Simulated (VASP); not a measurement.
## Workfunction calculation of GaN (part 1 of 2)

The run: workfunction calculation of GaN (2 atoms in the cell). Method and program: Kohn-Sham DFT of a periodic cell, PBE, spin-orbit coupling, VASP PAW PBE potentials, recommended (VASP 6.6.1).

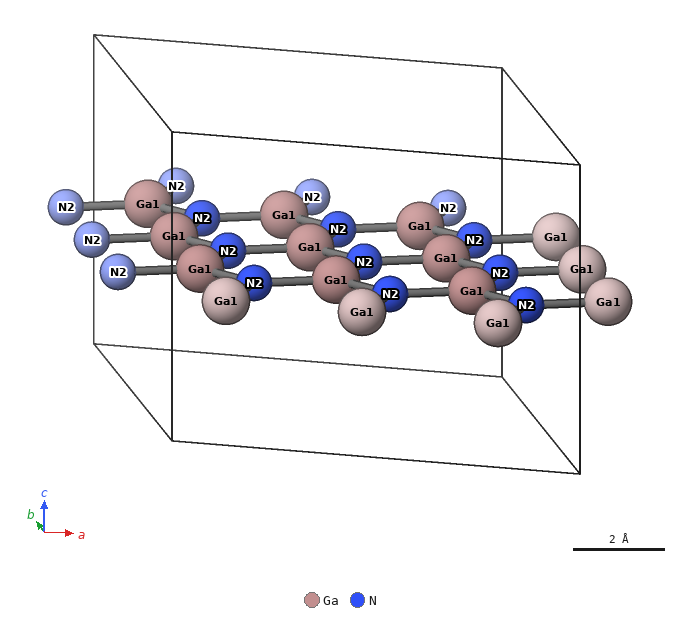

The structure (ball-and-stick view of the 3 × 3 repeat of the cell, with the vacuum cut short, seen slightly off an axis; neighbours outside the cell are drawn fainter; atoms are numbered from 1 in the order of the input). Near neighbours in the crystal (not all of them lie inside the picture): Ga has 3 N at 1.84 Å; N has 3 Ga at 1.84 Å.

**INCAR**
```
SYSTEM = GaN
  PREC = Accurate
  ENCUT = 520
  EDIFF = 1E-6
  ISMEAR = 0
  SIGMA = 0.03
  LREAL = .False.
  LASPH = .True.
  NELM = 100
  ALGO = Fast
  ISIF = 2
  LWAVE = .False.
  LCHARG = .True.
  LNONCOLLINEAR = .True.
  MAGMOM = 0 0 0 0 0 0
  LORBIT = 11
  LSORBIT = .True.
  GGA_COMPAT = .False.
  LDIPOL = .True.
  IDIPOL = 3
  DIPOL = 0.5 0.5 0.500
  GGA = PE
  LVHAR = .True.
  LVACPOTAV = .True.
  KPAR = 4
```

**KPOINTS**
```
regular mesh
0
Gamma
  12 12 1
  0 0 0
```

**POSCAR**
```
GaN                                     
1.0
    3.1852258834      0.0000000000      0.0000000000
   -1.5926129417      2.7584865297      0.0000000000
    0.0000000000      0.0000000000     16.0000000000
  Ga              N             
     1     1
Direct
     0.3333330000000032    0.6666669999999968    0.5000000000000000
     0.6666669999999968    0.3333330000000032    0.5000000000000000
```

Run as:
```bash
cat potpaw_PBE.64/Ga_d/POTCAR potpaw_PBE.64/N/POTCAR > POTCAR
mpirun -np 4 vasp_ncl > vasp.out
```

**OSZICAR**
```
N       E                     dE             d eps       ncg     rms          rms(c)
DAV:   1     0.134220122901E+03    0.13422E+03   -0.81636E+03  1772   0.128E+03
DAV:   2     0.113938935640E+02   -0.12283E+03   -0.11639E+03  2036   0.301E+02
DAV:   3    -0.129611586236E+02   -0.24355E+02   -0.24031E+02  2038   0.129E+02
DAV:   4    -0.144038230234E+02   -0.14427E+01   -0.14379E+01  2408   0.357E+01
DAV:   5    -0.144292184882E+02   -0.25395E-01   -0.25380E-01  2036   0.406E+00    0.896E+00
RMM:   6    -0.114571504880E+02    0.29721E+01   -0.71230E+00  2234   0.181E+01    0.258E+00
RMM:   7    -0.115047075205E+02   -0.47557E-01   -0.10838E+00  2398   0.877E+00    0.199E+00
RMM:   8    -0.114687530235E+02    0.35954E-01   -0.12524E-01  2297   0.354E+00    0.468E-01
RMM:   9    -0.114545184746E+02    0.14235E-01   -0.50314E-02  2624   0.169E+00    0.194E-01
RMM:  10    -0.114551101507E+02   -0.59168E-03   -0.19520E-02  2395   0.906E-01    0.294E-01
RMM:  11    -0.114521315478E+02    0.29786E-02   -0.56336E-03  2348   0.673E-01    0.547E-02
RMM:  12    -0.114524638093E+02   -0.33226E-03   -0.21790E-03  2433   0.340E-01    0.814E-02
RMM:  13    -0.114521733578E+02    0.29045E-03   -0.89710E-04  2294   0.227E-01    0.230E-02
RMM:  14    -0.114523929775E+02   -0.21962E-03   -0.16416E-04  2557   0.104E-01    0.161E-02
RMM:  15    -0.114529894298E+02   -0.59645E-03   -0.18479E-04  2268   0.707E-02    0.265E-02
RMM:  16    -0.114531419802E+02   -0.15255E-03   -0.76500E-05  2376   0.609E-02    0.553E-03
RMM:  17    -0.114533118249E+02   -0.16984E-03   -0.55073E-05  2230   0.407E-02    0.131E-02
RMM:  18    -0.114534191816E+02   -0.10736E-03   -0.31652E-05  2117   0.319E-02    0.162E-03
RMM:  19    -0.114534355911E+02   -0.16409E-04   -0.58776E-06  1960   0.148E-02    0.114E-03
RMM:  20    -0.114534553686E+02   -0.19778E-04   -0.23532E-06  1726   0.104E-02    0.221E-03
RMM:  21    -0.114534579182E+02   -0.25496E-05   -0.11117E-06  1724   0.724E-03    0.293E-04
RMM:  22    -0.114534582633E+02   -0.34511E-06   -0.34519E-07  1581   0.530E-03
   1 F= -.11453458E+02 E0= -.11453458E+02  d E =-.399973E-18  mag=     0.0000     0.0000    -0.0000
```

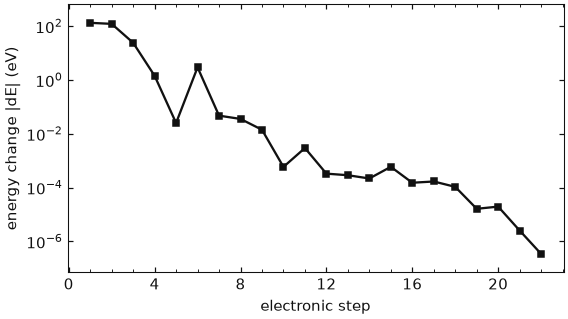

Convergence of the self-consistent field: energy change |dE| against the electronic step. It takes 22 electronic steps. The density is held fixed in the first few steps, and dE rises again when its update begins.

**Parts of OUTCAR**
```
SYSTEM = GaN
   PREC = Accurate
   ENCUT = 520
   EDIFF = 1E-6
   ISMEAR = 0
   LREAL = .False.
   LASPH = .True.
   NELM = 100
   ISIF = 2
   LNONCOLLINEAR = .True.
   LORBIT = 11
   LSORBIT = .True.
   GGA = PE

 ion  position               nearest neighbor table
   1  0.333  0.667  0.500-   2 1.84   2 1.84   2 1.84
   2  0.667  0.333  0.500-   1 1.84   1 1.84   1 1.84

  LATTYP: Found a hexagonal cell.
 ALAT       =     3.1852258834
 C/A-ratio  =     5.0231916309

  Lattice vectors:

 A1 = (   3.1852258834,   0.0000000000,   0.0000000000)
 A2 = (  -1.5926129417,   2.7584865297,   0.0000000000)
 A3 = (   0.0000000000,   0.0000000000,  16.0000000000)

Analysis of symmetry for initial positions (statically):
=====================================================================
 Subroutine PRICEL returns:
 Original cell was already a primitive cell.

 Routine SETGRP: Setting up the symmetry group for a
 hexagonal supercell.

 Subroutine GETGRP returns: Found 12 space group operations
 (whereof 12 operations were pure point group operations)
 out of a pool of 24 trial point group operations.

The static configuration has the point symmetry D_3h.

Analysis of symmetry for dynamics (positions and initial velocities):
=====================================================================
 Subroutine PRICEL returns:
 Original cell was already a primitive cell.

 Routine SETGRP: Setting up the symmetry group for a
 hexagonal supercell.

 Subroutine GETGRP returns: Found 12 space group operations
 (whereof 12 operations were pure point group operations)
 out of a pool of 24 trial point group operations.

The dynamic configuration has the point symmetry D_3h.

Analysis of structural, dynamic, and magnetic symmetry:
=====================================================================
 Subroutine PRICEL returns:
 Original cell was already a primitive cell.

 Routine SETGRP: Setting up the symmetry group for a
 hexagonal supercell.

 Subroutine GETGRP returns: Found 12 space group operations
 (whereof 12 operations were pure point group operations)
 out of a pool of 24 trial point group operations.

The overall configuration has the point symmetry D_3h.

 Subroutine INISYM returns: Found 12 space group operations
 (whereof 12 operations are pure point group operations),
 and found     1 'primitive' translations

----------------------------------------------------------------------------------------

                                     Primitive cell

  volume of cell :     140.5824

  direct lattice vectors                    reciprocal lattice vectors
     3.185225883  0.000000000  0.000000000     0.313949477  0.181258815  0.000000000
    -1.592612942  2.758486530  0.000000000     0.000000000  0.362517630  0.000000000
     0.000000000  0.000000000 16.000000000     0.000000000  0.000000000  0.062500000

  length of vectors
     3.185225883  3.185225882 16.000000000     0.362517630  0.362517630  0.062500000

  position of ions in fractional coordinates (direct lattice)
     0.333333000  0.666667000  0.500000000
     0.666667000  0.333333000  0.500000000

  ion indices of the primitive-cell ions
   primitive index   ion index
                 1           1
                 2           2

----------------------------------------------------------------------------------------

 KPOINTS: regular mesh

Automatic generation of k-mesh.
 Grid dimensions read from file:
 generate k-points for:   12   12    1

 Generating k-lattice:

  Cartesian coordinates                     Fractional coordinates (reciprocal lattice)
     0.026162456  0.015104901  0.000000000     0.083333333 -0.000000000  0.000000000
     0.000000000  0.030209803  0.000000000     0.000000000  0.083333333  0.000000000
     0.000000000  0.000000000  0.062500000     0.000000000  0.000000000  1.000000000

  Length of vectors
     0.030209803  0.030209803  0.062500000

  Shift w.r.t. Gamma in fractional coordinates (k-lattice)
     0.000000000  0.000000000  0.000000000

 Subroutine IBZKPT returns following result:
 ===========================================

 Found     31 irreducible k-points:

 Following reciprocal coordinates:
            Coordinates               Weight
  0.000000  0.000000  0.000000      1.000000
  0.083333  0.000000  0.000000      3.000000
 -0.083333  0.000000  0.000000      3.000000
  0.166667  0.000000  0.000000      3.000000
 -0.166667  0.000000  0.000000      3.000000
  0.250000  0.000000  0.000000      3.000000
 -0.250000  0.000000  0.000000      3.000000
  0.333333 -0.000000  0.000000      3.000000
 -0.333333  0.000000  0.000000      3.000000
  0.416667  0.000000  0.000000      3.000000
 -0.416667  0.000000  0.000000      3.000000
  0.500000  0.000000  0.000000      3.000000
  0.083333  0.083333  0.000000      6.000000
  0.166667  0.083333  0.000000      6.000000
 -0.166667 -0.083333  0.000000      6.000000
  0.250000  0.083333  0.000000      6.000000
 -0.250000 -0.083333  0.000000      6.000000
  0.333333  0.083333  0.000000      6.000000
 -0.333333 -0.083333  0.000000      6.000000
  0.416667  0.083333  0.000000      6.000000
 -0.416667 -0.083333  0.000000      6.000000
  0.166667  0.166667  0.000000      6.000000
  0.250000  0.166667  0.000000      6.000000
 -0.250000 -0.166667  0.000000      6.000000
 [... further k-points ...]
   k-points           NKPTS =     31   k-points in BZ     NKDIM =     31   number of bands    NBANDS=     26
   number of dos      NEDOS =    301   number of ions     NIONS =      2
   total plane-waves  NPLWV =  69120
   dimension x,y,z NGX =    24 NGY =   24 NGZ =  120
   dimension x,y,z NGXF=    48 NGYF=   48 NGZF=  240
   ions per type =               1   1
   NGX,Y,Z   is equivalent  to a cutoff of  12.53, 12.53, 12.47 a.u.
   NGXF,Y,Z  is equivalent  to a cutoff of  25.05, 25.05, 24.94 a.u.
 SYSTEM =  GaN
   PREC   = accura    normal or accurate (medium, high low for compatibility)
   ISTART =      0    job   : 0-new  1-cont  2-samecut
   ICHARG =      2    charge: 1-file 2-atom 10-const
   ISPIN  =      1    spin polarized calculation?
   LNONCOLLINEAR =      T non collinear calculations
   LSORBIT =      T    spin-orbit coupling
   LASPH  =      T    aspherical Exc in radial PAW
   ENCUT  =  520.0 eV  38.22 Ry    6.18 a.u.   5.92  5.92 29.75*2*pi/ulx,y,z
   NELM   =    100;   NELMIN=  2; NELMDL= -5     # of ELM steps
   EDIFF  = 0.1E-05   stopping-criterion for ELM
   LREAL  =      F    real-space projection
   EDIFFG = 0.1E-04   stopping-criterion for IOM
   NSW    =      0    number of steps for IOM
   IBRION =     -1    ionic relax: 0-MD 1-quasi-New 2-CG
   NFREE  =      0    steps in history (QN), initial steepest desc. (CG)
   ISIF   =      2    stress and relaxation
   ISYM   =      2    0-nonsym 1-usesym 2-fastsym
   POTIM  = 0.5000    time-step for ionic-motion
   TEBEG  =    0.0;   TEEND  =   0.0 temperature during run
   PSTRESS=    0.0 pullay stress
   NELECT =      18.0000    total number of electrons
   NUPDOWN=      -1.0000    fix difference up-down
   EMIN   =  10.00;   EMAX   =-10.00  energy-range for DOS
   EFERMI =   0.00;   METHOD = LEGACY
   ISMEAR =     0;   SIGMA  =   0.03  broadening in eV -4-tet -1-fermi 0-gaus
   EFERMI_NEDOS =   21; number of points for ismear=-14 and -15
   IALGO  =     68    algorithm
   IMIX   =      4    mixing-type and parameters
     AMIX     =   0.40;   BMIX     =  1.00
     AMIX_MAG =   1.60;   BMIX_MAG =  1.00
  volume/ion in A,a.u.               =      70.29       474.35
  Fermi-wavevector in a.u.,A,eV,Ry     =   0.825129  1.559268  9.263367  0.680838
  Thomas-Fermi vector in A             =   1.936934
   LORBIT       =     11    0 simple, 1 ext, 2 COOP (PROOUT), +10 PAW based schemes
   GGA     = PE    functional components
   LHFCALC =     F    Hartree Fock is set to
   AEXX    =    0.0000 exact exchange contribution
   IVDW    =     0    specifies the selected vdW correction
   LEPSILON=     F    determine dielectric tensor
   LRPA    =     F    only Hartree local field effects (RPA)
 RMM-DIIS sequential band-by-band and
 Gauss-broadening in eV      SIGMA  =   0.03
  energy-cutoff  :      520.00
  volume of cell :      140.58
 maximum number of plane-waves:      7630
   NGX = 11   NGY = 11   NGZ = 59

 number of electron      18.0000000 magnetization       0.0000000      0.0000000      0.0000000

 dipolmoment           0.000000      0.000000      0.000000 electrons x Angstroem

 number of electron      17.9999993 magnetization      -0.0000000     -0.0000000     -0.0000000

 number of electron      17.9999993 magnetization       0.0000000     -0.0000000     -0.0000000

 number of electron      17.9999993 magnetization       0.0000000      0.0000000     -0.0000000

 dipolmoment           0.000000      0.000000     -0.000000 electrons x Angstroem

 Free energy of the ion-electron system (eV)
  ---------------------------------------------------
  ext. energy  EPLUGINS =         0.00000000
  ---------------------------------------------------
  free energy    TOTEN  =       -11.45345826 eV
```

Timing: the VASP run behind this took 2.5 min on 4 MPI ranks of Intel Xeon Platinum 8259CL (Skylake/Cascade Lake). The host was shared with other jobs, which can slow a run.
